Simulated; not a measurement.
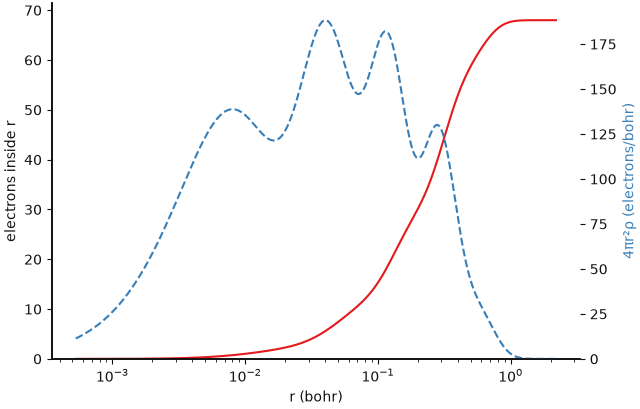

The americium ion Am²⁷⁺ in the configuration [Xe] 4f14. The calculation used the in-house radial solver at this level: scalar-relativistic Kohn-Sham, r2SCAN, spin-polarised, spherical densities, finite nucleus.

The plot shows the number of electrons inside radius r (solid) and the radial density 4πr²ρ (dashed).

**Read the plot.**

The count levels off at 68 electrons. Half of them lie within 0.234 bohr, 90 % within 0.564 bohr and 99 % within 0.912 bohr. The radial density has minima at 0.0164, 0.0714 and 0.200 bohr, where the count stands at 1.8, 10.8 and 30.2; these part the shells that the density resolves.

Time and hardware: the run behind this needed 0.33 s of wall time on one thread (processor not recorded).
